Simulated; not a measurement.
# CH7BrOSi: nudged elastic band (part 1 of 2)

- system: CH7BrOSi
- method: RKS LDA/def2-SVP

The run did not end well. It belongs to a series of runs on one base structure; here: band between the two ends.

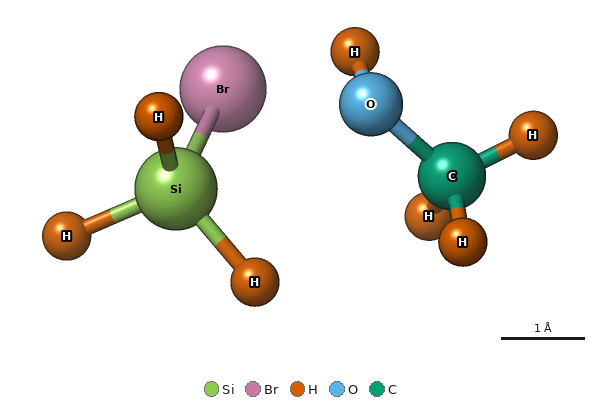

The structure as given in the input (ball-and-stick view, seen at a tilt). Bond lengths as drawn: Br–Si 2.26 Å, C–H 1.11 to 1.12 Å, C–O 1.40 Å, H–O 0.98 Å and H–Si 1.50 to 1.51 Å.

### Input
```yaml
crystal:
  periodic: [false, false, false]
  atoms:
    - { symbol: Si, position_ang: [-0.418961, 0.617913, -1.564414] }
    - { symbol: Br, position_ang: [1.693733, -0.170439, -1.607027] }
    - { symbol: H, position_ang: [-0.794333, 0.605347, -3.024319] }
    - { symbol: H, position_ang: [-1.317261, -0.342442, -0.842589] }
    - { symbol: H, position_ang: [-0.451854, 2.032931, -1.077316] }
    - { symbol: H, position_ang: [1.23022, 0.538334, 0.634269] }
    - { symbol: O, position_ang: [0.316069, 0.571416, 0.995958] }
    - { symbol: C, position_ang: [0.016241, -0.693349, 1.508071] }
    - { symbol: H, position_ang: [0.169534, -1.511927, 0.758018] }
    - { symbol: H, position_ang: [0.612529, -0.945212, 2.418794] }
    - { symbol: H, position_ang: [-1.055919, -0.702572, 1.800455] }
basis:
  gaussian: { orbitals: def2-SVP }
hamiltonian:
  xc: lda
neb:
  order_check: false
  images: 5
  f_tol: 0.05
  max_iterations: 60
  optimiser: fire
  climbing: immediate
  final_atoms:
    - { symbol: Si, position_ang: [-0.84557015, 0.75120377, -0.89310459] }
    - { symbol: Br, position_ang: [2.74516316, 0.08208774, -0.90829269] }
    - { symbol: H, position_ang: [-0.67331676, -0.35030225, -1.90287341] }
    - { symbol: H, position_ang: [-2.27909002, 0.80778256, -0.43800843] }
    - { symbol: H, position_ang: [-0.36749745, 2.07421735, -1.40086992] }
    - { symbol: H, position_ang: [1.53681441, 0.42608031, -0.07564606] }
    - { symbol: O, position_ang: [0.10231228, 0.43352404, 0.48149225] }
    - { symbol: C, position_ang: [-0.03260695, -0.80487621, 1.14256294] }
    - { symbol: H, position_ang: [0.49043915, -1.61259435, 0.57653974] }
    - { symbol: H, position_ang: [0.42828956, -0.72547544, 2.1494237] }
    - { symbol: H, position_ang: [-1.10493922, -1.08164755, 1.26867646] }
  initial_path:
    images:
      - { positions_ang: [[-0.418961, 0.617913, -1.564414], [1.693733, -0.170439, -1.607027], [-0.794333, 0.605347, -3.024319], [-1.317261, -0.342442, -0.842589], [-0.451854, 2.032931, -1.077316], [1.23022, 0.538334, 0.634269], [0.316069, 0.571416, 0.995958], [0.016241, -0.693349, 1.508071], [0.169534, -1.511927, 0.758018], [0.612529, -0.945212, 2.418794], [-1.055919, -0.702572, 1.800455]] }
      - { positions_ang: [[-0.4643683, 0.64349785, -1.44385675], [1.83363459, 0.13827076, -1.61609696], [-0.67526277, 0.24562537, -2.7013946], [-1.50882268, -0.04954172, -0.7566489], [-0.43388656, 2.06413571, -1.16969179], [1.3212404, 0.45564344, 0.4900391], [0.31379429, 0.4792203, 0.8741008], [-0.01480753, -0.74157273, 1.45579917], [0.14987564, -1.59472344, 0.76982209], [0.56423916, -0.91936182, 2.37804772], [-1.08563823, -0.72119374, 1.71978013]] }
      - { positions_ang: [[-0.5097756, 0.66908271, -1.3232995], [1.97353618, 0.44698052, -1.62516692], [-0.55619253, -0.11409627, -2.3784702], [-1.70038436, 0.24335856, -0.67070881], [-0.41591912, 2.09534043, -1.26206759], [1.4122608, 0.37295289, 0.34580921], [0.31151958, 0.38702461, 0.7522436], [-0.04585607, -0.78979646, 1.40352733], [0.13021728, -1.67751987, 0.78162618], [0.51594931, -0.89351163, 2.33730145], [-1.11535746, -0.73981547, 1.63910526]] }
      - { positions_ang: [[-0.5551829, 0.69466756, -1.20274225], [2.11343777, 0.75569028, -1.63423689], [-0.4371223, -0.4738179, -2.05554581], [-1.89194604, 0.53625884, -0.58476871], [-0.39795168, 2.12654514, -1.35444338], [1.50328119, 0.29026233, 0.20157931], [0.30924486, 0.29482891, 0.6303864], [-0.0769046, -0.83802019, 1.3512555], [0.11055892, -1.76031631, 0.79343027], [0.46765947, -0.86766145, 2.29655517], [-1.14507669, -0.75843721, 1.55843038]] }
      - { positions_ang: [[-0.65197865, 0.71351296, -1.0995297], [2.3240129, 0.5311561, -1.39225549], [-0.51585379, -0.43264602, -2.00465501], [-2.02099404, 0.62676675, -0.53584862], [-0.38780027, 2.10910254, -1.3699189], [1.51445893, 0.33553499, 0.10917086], [0.24026734, 0.34106062, 0.58075502], [-0.06213871, -0.8269722, 1.28169131], [0.23718567, -1.71107566, 0.72113342], [0.45453616, -0.82026611, 2.24751135], [-1.13169754, -0.86617399, 1.46184574]] }
      - { positions_ang: [[-0.7487744, 0.73235837, -0.99631714], [2.53458803, 0.30662192, -1.15027409], [-0.59458528, -0.39147413, -1.95376421], [-2.15004203, 0.71727465, -0.48692852], [-0.37764886, 2.09165995, -1.38539441], [1.52563667, 0.38080765, 0.0167624], [0.17128981, 0.38729233, 0.53112364], [-0.04737283, -0.8159242, 1.21212713], [0.36381241, -1.66183501, 0.64883658], [0.44141286, -0.77287078, 2.19846752], [-1.11831838, -0.97391077, 1.3652611]] }
      - { positions_ang: [[-0.84557015, 0.75120377, -0.89310459], [2.74516316, 0.08208774, -0.90829269], [-0.67331676, -0.35030225, -1.90287341], [-2.27909002, 0.80778256, -0.43800843], [-0.36749745, 2.07421735, -1.40086992], [1.53681441, 0.42608031, -0.07564606], [0.10231228, 0.43352404, 0.48149225], [-0.03260695, -0.80487621, 1.14256294], [0.49043915, -1.61259435, 0.57653974], [0.42828956, -0.72547544, 2.1494237], [-1.10493922, -1.08164755, 1.26867646]] }
```

Machine: 2 threads of Arm Neoverse V1, 24 GiB of memory available, shared host.

Run as:
```bash
dft run input.yaml --threads 2 --pin off --max-ram 3072MiB --backend cpu --events-out ev --progress --plain --runs-dir out
```

### Log
```
Engine: dft, aarch64-unknown-linux-gnu
Functional definition: SPW92
  exchange = slater_x
  correlation = pw_c
1248 factors; their error is unknown
mean field evaluation 1: about -80948.6242 eV, gradient 5.2e1 eV
mean field evaluation 2: about -80929.8607 eV, gradient 1.1e2 eV
mean field evaluation 4: about -80954.5165 eV, gradient 7.8e0 eV
mean field evaluation 8: about -80954.5410 eV, gradient 1.6e-1 eV
mean field evaluation 16: about -80954.5410 eV, gradient 4.3e-5 eV
mean field -80954.54104758 eV, -2975.0245105400 hartree, gradient 4.3e-5 eV, S^2 0.000000; 0 other end points of the search recorded, 0 dependent functions left out
the calculation of the forces begins
reference -80954.54108070 eV, -2975.0245117570 hartree; 35, 35 occupied and 78, 78 virtual orbitals, 1248 factors
1248 factors; their error is unknown
mean field -80954.56205288 eV, -2975.0252824703 hartree, gradient 7.1e-5 eV, S^2 0.000000; 0 other end points of the search recorded, 0 dependent functions left out
[... from here on the field's lines of each further geometry are left out, up to the last ...]
NEB iter   1: max|band force component| = 4.293e0 eV/Å  barrier→ = 1.5609 eV  barrier← = 1.5819 eV  CI = image 2  Δτ_max = 0.0725 Å  (183 SCF iters)
NEB iter   2: max|band force component| = 2.016e0 eV/Å  barrier→ = 0.8195 eV  barrier← = 0.8405 eV  CI = image 3  Δτ_max = 0.0924 Å  (142 SCF iters)
NEB iter   3: max|band force component| = 3.961e0 eV/Å  barrier→ = 0.7538 eV  barrier← = 0.7748 eV  CI = image 2  Δτ_max = 0.0151 Å  (140 SCF iters)
NEB iter   4: max|band force component| = 2.547e0 eV/Å  barrier→ = 0.6587 eV  barrier← = 0.6797 eV  CI = image 2  Δτ_max = 0.0247 Å  (148 SCF iters)
NEB iter   5: max|band force component| = 9.063e-1 eV/Å  barrier→ = 0.5731 eV  barrier← = 0.5941 eV  CI = image 2  Δτ_max = 0.0256 Å  (147 SCF iters)
NEB iter   6: max|band force component| = 1.342e0 eV/Å  barrier→ = 0.5545 eV  barrier← = 0.5755 eV  CI = image 2  Δτ_max = 0.0014 Å  (144 SCF iters)
NEB iter   7: max|band force component| = 1.251e0 eV/Å  barrier→ = 0.5515 eV  barrier← = 0.5725 eV  CI = image 2  Δτ_max = 0.0026 Å  (102 SCF iters)
NEB iter   8: max|band force component| = 1.070e0 eV/Å  barrier→ = 0.5459 eV  barrier← = 0.5669 eV  CI = image 2  Δτ_max = 0.0037 Å  (108 SCF iters)
NEB iter   9: max|band force component| = 8.070e-1 eV/Å  barrier→ = 0.5387 eV  barrier← = 0.5597 eV  CI = image 2  Δτ_max = 0.0044 Å  (122 SCF iters)
NEB iter  10: max|band force component| = 6.520e-1 eV/Å  barrier→ = 0.5309 eV  barrier← = 0.5519 eV  CI = image 2  Δτ_max = 0.0047 Å  (125 SCF iters)
NEB iter  11: max|band force component| = 6.311e-1 eV/Å  barrier→ = 0.5237 eV  barrier← = 0.5447 eV  CI = image 2  Δτ_max = 0.0050 Å  (125 SCF iters)
NEB iter  12: max|band force component| = 6.060e-1 eV/Å  barrier→ = 0.5176 eV  barrier← = 0.5386 eV  CI = image 2  Δτ_max = 0.0064 Å  (126 SCF iters)
NEB iter  13: max|band force component| = 6.440e-1 eV/Å  barrier→ = 0.5123 eV  barrier← = 0.5333 eV  CI = image 2  Δτ_max = 0.0008 Å  (128 SCF iters)
NEB iter  14: max|band force component| = 5.811e-1 eV/Å  barrier→ = 0.5114 eV  barrier← = 0.5324 eV  CI = image 2  Δτ_max = 0.0017 Å  (93 SCF iters)
NEB iter  15: max|band force component| = 5.624e-1 eV/Å  barrier→ = 0.5095 eV  barrier← = 0.5305 eV  CI = image 2  Δτ_max = 0.0025 Å  (96 SCF iters)
NEB iter  16: max|band force component| = 5.512e-1 eV/Å  barrier→ = 0.5070 eV  barrier← = 0.5280 eV  CI = image 2  Δτ_max = 0.0034 Å  (107 SCF iters)
NEB iter  17: max|band force component| = 5.363e-1 eV/Å  barrier→ = 0.5039 eV  barrier← = 0.5249 eV  CI = image 2  Δτ_max = 0.0042 Å  (104 SCF iters)
NEB iter  18: max|band force component| = 5.178e-1 eV/Å  barrier→ = 0.5004 eV  barrier← = 0.5214 eV  CI = image 2  Δτ_max = 0.0050 Å  (106 SCF iters)
NEB iter  19: max|band force component| = 4.960e-1 eV/Å  barrier→ = 0.4966 eV  barrier← = 0.5176 eV  CI = image 2  Δτ_max = 0.0064 Å  (110 SCF iters)
NEB iter  20: max|band force component| = 4.684e-1 eV/Å  barrier→ = 0.4919 eV  barrier← = 0.5129 eV  CI = image 2  Δτ_max = 0.0080 Å  (110 SCF iters)
NEB iter  21: max|band force component| = 4.340e-1 eV/Å  barrier→ = 0.4863 eV  barrier← = 0.5073 eV  CI = image 2  Δτ_max = 0.0100 Å  (109 SCF iters)
NEB iter  22: max|band force component| = 3.922e-1 eV/Å  barrier→ = 0.4796 eV  barrier← = 0.5006 eV  CI = image 2  Δτ_max = 0.0122 Å  (127 SCF iters)
NEB iter  23: max|band force component| = 3.452e-1 eV/Å  barrier→ = 0.4719 eV  barrier← = 0.4929 eV  CI = image 2  Δτ_max = 0.0147 Å  (142 SCF iters)
NEB iter  24: max|band force component| = 2.973e-1 eV/Å  barrier→ = 0.4635 eV  barrier← = 0.4845 eV  CI = image 2  Δτ_max = 0.0175 Å  (140 SCF iters)
NEB iter  25: max|band force component| = 2.529e-1 eV/Å  barrier→ = 0.4548 eV  barrier← = 0.4758 eV  CI = image 2  Δτ_max = 0.0201 Å  (134 SCF iters)
NEB iter  26: max|band force component| = 2.294e-1 eV/Å  barrier→ = 0.4461 eV  barrier← = 0.4671 eV  CI = image 2  Δτ_max = 0.0225 Å  (138 SCF iters)
NEB iter  27: max|band force component| = 1.963e-1 eV/Å  barrier→ = 0.4377 eV  barrier← = 0.4587 eV  CI = image 2  Δτ_max = 0.0240 Å  (146 SCF iters)
NEB iter  28: max|band force component| = 2.647e-1 eV/Å  barrier→ = 0.4309 eV  barrier← = 0.4519 eV  CI = image 2  Δτ_max = 0.0240 Å  (146 SCF iters)
NEB iter  29: max|band force component| = 1.853e-1 eV/Å  barrier→ = 0.4261 eV  barrier← = 0.4471 eV  CI = image 2  Δτ_max = 0.0264 Å  (145 SCF iters)
NEB iter  30: max|band force component| = 2.079e-1 eV/Å  barrier→ = 0.4238 eV  barrier← = 0.4448 eV  CI = image 2  Δτ_max = 0.0020 Å  (145 SCF iters)
NEB iter  31: max|band force component| = 1.756e-1 eV/Å  barrier→ = 0.4234 eV  barrier← = 0.4444 eV  CI = image 2  Δτ_max = 0.0038 Å  (107 SCF iters)
NEB iter  32: max|band force component| = 1.914e-1 eV/Å  barrier→ = 0.4227 eV  barrier← = 0.4437 eV  CI = image 2  Δτ_max = 0.0018 Å  (111 SCF iters)
NEB iter  33: max|band force component| = 1.651e-1 eV/Å  barrier→ = 0.4224 eV  barrier← = 0.4434 eV  CI = image 2  Δτ_max = 0.0032 Å  (103 SCF iters)
NEB iter  34: max|band force component| = 1.584e-1 eV/Å  barrier→ = 0.4219 eV  barrier← = 0.4429 eV  CI = image 2  Δτ_max = 0.0015 Å  (108 SCF iters)
NEB iter  35: max|band force component| = 1.553e-1 eV/Å  barrier→ = 0.4217 eV  barrier← = 0.4427 eV  CI = image 2  Δτ_max = 0.0029 Å  (103 SCF iters)
NEB iter  36: max|band force component| = 1.492e-1 eV/Å  barrier→ = 0.4213 eV  barrier← = 0.4423 eV  CI = image 2  Δτ_max = 0.0043 Å  (108 SCF iters)
NEB iter  37: max|band force component| = 1.405e-1 eV/Å  barrier→ = 0.4208 eV  barrier← = 0.4418 eV  CI = image 2  Δτ_max = 0.0057 Å  (109 SCF iters)
NEB iter  38: max|band force component| = 1.297e-1 eV/Å  barrier→ = 0.4202 eV  barrier← = 0.4412 eV  CI = image 2  Δτ_max = 0.0070 Å  (125 SCF iters)
NEB iter  39: max|band force component| = 1.329e-1 eV/Å  barrier→ = 0.4196 eV  barrier← = 0.4406 eV  CI = image 2  Δτ_max = 0.0082 Å  (125 SCF iters)
NEB iter  40: max|band force component| = 1.338e-1 eV/Å  barrier→ = 0.4190 eV  barrier← = 0.4400 eV  CI = image 2  Δτ_max = 0.0104 Å  (124 SCF iters)
NEB iter  41: max|band force component| = 1.309e-1 eV/Å  barrier→ = 0.4183 eV  barrier← = 0.4393 eV  CI = image 2  Δτ_max = 0.0129 Å  (125 SCF iters)
NEB iter  42: max|band force component| = 1.230e-1 eV/Å  barrier→ = 0.4175 eV  barrier← = 0.4386 eV  CI = image 2  Δτ_max = 0.0159 Å  (126 SCF iters)
NEB iter  43: max|band force component| = 1.088e-1 eV/Å  barrier→ = 0.4166 eV  barrier← = 0.4376 eV  CI = image 2  Δτ_max = 0.0193 Å  (141 SCF iters)
NEB iter  44: max|band force component| = 8.829e-2 eV/Å  barrier→ = 0.4156 eV  barrier← = 0.4366 eV  CI = image 2  Δτ_max = 0.0228 Å  (139 SCF iters)
NEB iter  45: max|band force component| = 6.951e-2 eV/Å  barrier→ = 0.4144 eV  barrier← = 0.4354 eV  CI = image 2  Δτ_max = 0.0260 Å  (146 SCF iters)
NEB iter  46: max|band force component| = 8.810e-2 eV/Å  barrier→ = 0.4132 eV  barrier← = 0.4342 eV  CI = image 2  Δτ_max = 0.0279 Å  (145 SCF iters)
NEB iter  47: max|band force component| = 3.340e-1 eV/Å  barrier→ = 0.4121 eV  barrier← = 0.4332 eV  CI = image 2  Δτ_max = 0.0124 Å  (145 SCF iters)
NEB iter  48: max|band force component| = 7.037e-1 eV/Å  barrier→ = 0.4125 eV  barrier← = 0.4335 eV  CI = image 2  Δτ_max = 0.0065 Å  (122 SCF iters)
NEB iter  49: max|band force component| = 1.224e-1 eV/Å  barrier→ = 0.4118 eV  barrier← = 0.4328 eV  CI = image 2  Δτ_max = 0.0074 Å  (106 SCF iters)
NEB iter  50: max|band force component| = 5.027e-1 eV/Å  barrier→ = 0.4120 eV  barrier← = 0.4330 eV  CI = image 2  Δτ_max = 0.0012 Å  (112 SCF iters)
NEB iter  51: max|band force component| = 4.112e-1 eV/Å  barrier→ = 0.4119 eV  barrier← = 0.4329 eV  CI = image 2  Δτ_max = 0.0021 Å  (90 SCF iters)
NEB iter  52: max|band force component| = 2.424e-1 eV/Å  barrier→ = 0.4117 eV  barrier← = 0.4327 eV  CI = image 2  Δτ_max = 0.0027 Å  (92 SCF iters)
NEB iter  53: max|band force component| = 5.385e-2 eV/Å  barrier→ = 0.4116 eV  barrier← = 0.4326 eV  CI = image 2  Δτ_max = 0.0025 Å  (104 SCF iters)
NEB iter  54: max|band force component| = 1.819e-1 eV/Å  barrier→ = 0.4116 eV  barrier← = 0.4326 eV  CI = image 2  Δτ_max = 0.0001 Å  (104 SCF iters)
NEB iter  55: max|band force component| = 1.726e-1 eV/Å  barrier→ = 0.4116 eV  barrier← = 0.4326 eV  CI = image 2  Δτ_max = 0.0002 Å  (85 SCF iters)
NEB iter  56: max|band force component| = 1.544e-1 eV/Å  barrier→ = 0.4116 eV  barrier← = 0.4326 eV  CI = image 2  Δτ_max = 0.0003 Å  (85 SCF iters)
NEB iter  57: max|band force component| = 1.284e-1 eV/Å  barrier→ = 0.4116 eV  barrier← = 0.4326 eV  CI = image 2  Δτ_max = 0.0004 Å  (89 SCF iters)
NEB iter  58: max|band force component| = 9.602e-2 eV/Å  barrier→ = 0.4116 eV  barrier← = 0.4326 eV  CI = image 2  Δτ_max = 0.0004 Å  (87 SCF iters)
NEB iter  59: max|band force component| = 5.937e-2 eV/Å  barrier→ = 0.4116 eV  barrier← = 0.4326 eV  CI = image 2  Δτ_max = 0.0004 Å  (88 SCF iters)
the calculation of the forces begins
reference -80954.47865028 eV, -2975.0222174814 hartree; 35, 35 occupied and 78, 78 virtual orbitals, 1248 factors
these checks for a lower state are left out or cut short: starts, cluster_reference, orbital_swaps, neighbouring_geometries, increment
1248 factors; their error is unknown
mean field evaluation 1856: about -80954.6467 eV, gradient 1.4e-1 eV
mean field -80954.54694727 eV, -2975.0247273494 hartree, gradient 1.7e-5 eV, S^2 0.000000; 0 other end points of the search recorded, 0 dependent functions left out
the calculation of the forces begins
reference -80954.54698160 eV, -2975.0247286109 hartree; 35, 35 occupied and 78, 78 virtual orbitals, 1248 factors
NEB iter  60: max|band force component| = 5.267e-2 eV/Å  barrier→ = 0.4116 eV  barrier← = 0.4326 eV  CI = image 2  Δτ_max = 0.0004 Å  (89 SCF iters)
```

Timing: the LDA/def2-SVP path search behind this (11 atoms in its input) lasted 6.3 min of wall time on 2 threads of Arm Neoverse V1. The machine was shared with other jobs. The program was a development build.
